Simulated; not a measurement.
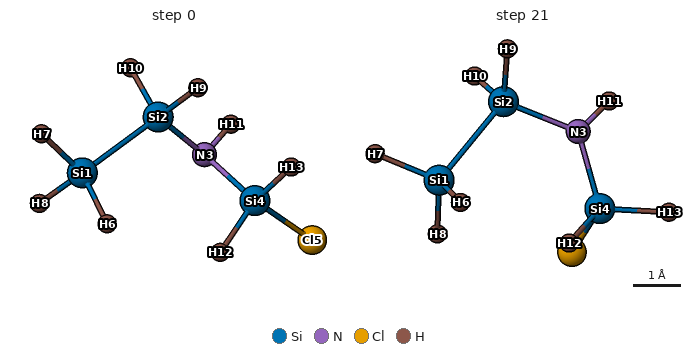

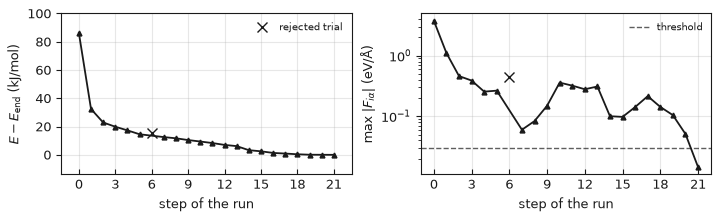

First and last geometry of a relaxation of Si3NH8Cl (coarse preliminary run), with the history of the run. A ball-and-stick model, seen at a tilt.

The start comes from a force field.

All numbers below come from RKS PBE-D4/def2-SVP.

Input file:
```yaml
crystal:
  periodic: [false, false, false]
  atoms:
    - {symbol: Si, position_ang: [0.220200, 2.026600, -0.833300]}
    - {symbol: Si, position_ang: [0.301200, -0.248800, -1.033600]}
    - {symbol: N, position_ang: [-0.787900, -1.165800, -0.094600]}
    - {symbol: Si, position_ang: [-0.219900, -1.139400, 1.542900]}
    - {symbol: Cl, position_ang: [-1.554000, -2.375800, 2.572300]}
    - {symbol: H, position_ang: [0.542900, 2.494200, 0.536900]}
    - {symbol: H, position_ang: [1.142800, 2.725900, -1.788700]}
    - {symbol: H, position_ang: [-1.168900, 2.569500, -1.135900]}
    - {symbol: H, position_ang: [1.690200, -0.710300, -0.743400]}
    - {symbol: H, position_ang: [-0.013400, -0.629700, -2.403000]}
    - {symbol: H, position_ang: [-0.767200, -2.129700, -0.381100]}
    - {symbol: H, position_ang: [-0.386600, 0.228700, 2.108200]}
    - {symbol: H, position_ang: [1.020900, -1.680200, 1.668200]}
basis:
  gaussian: {orbitals: def2-SVP}
hamiltonian: {xc: pbe, dispersion: d4}
relax: {f_tol: 0.03, max_steps: 200}
```

Question: What do the curves and the structures tell?

Answer: It converged. After 20 accepted moves (21 points after the start) the energy has fallen by 86.2 kJ/mol. The largest force component goes from 3.8 to 0.015 eV/Å. The line search rejected the trial step at point 6 of the run, counted from 0. The largest move after the best rigid fit is that of Cl5, 1.98 Å. By element the largest moves are Cl 1.98 Å, H 1.46 Å, N 1.17 Å, Si 0.35 Å. Some distances before and after: Si2–Si4 2.775 → 3.142 Å, Si4–H13 1.359 → 1.499 Å, Si1–Si2 2.286 → 2.356 Å, Si2–N3 1.706 → 1.769 Å. Bond angles that change, for instance: Si2–N3–Si4 107.6° → 127.4°, N3–Si4–Cl5 104.3° → 113.5°, Si4–N3–H11 106.1° → 115.0°.

Timing: the run behind this (13 atoms in its input) took 41 s (wall time) on 4 threads (processor not recorded). The program was a development build.
